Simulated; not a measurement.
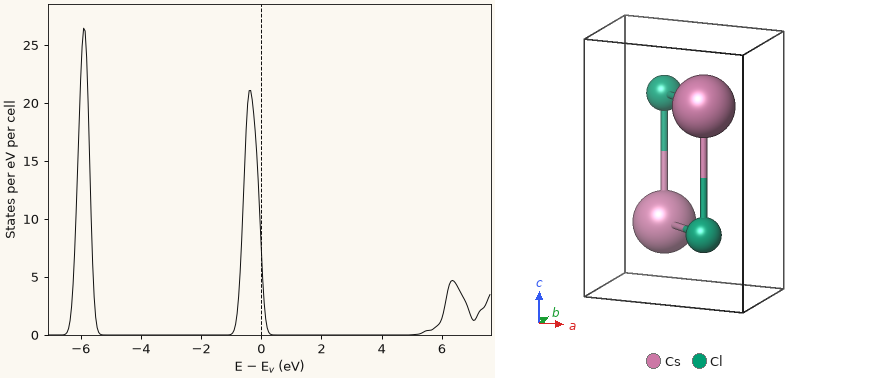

Density of states, beside the structure. Energies are counted from the top of the valence band. The curve is built from the levels of the k mesh with Gaussians 0.3 eV wide, which also blur the band edges.

Calculation on CsCl, space group P6_3/mmc, 4 atoms in the cell, h-MgO (five-fold) type, biaxial (xy) strain −4.9%.

Method: DFT, r2SCAN, plane waves, PAW, no spin polarisation, 6×6×4 k mesh, 500 eV cutoff.

Question: Is there a gap at the Fermi level, and how wide?

Answer: There is a gap; over the k points computed it is 5.17 eV (indirect; the smallest direct gap is 5.23 eV).

Question: How wide is the upper valence band?

Answer: The upper group of valence states starts about 0.7 eV under the valence-band top, with a gap beneath it; it holds about 12 electrons a cell.

Timing: the r2SCAN single point behind this (4 atoms in its input) took 11 s of wall time on 4 threads (processor not recorded). The program was a development build.
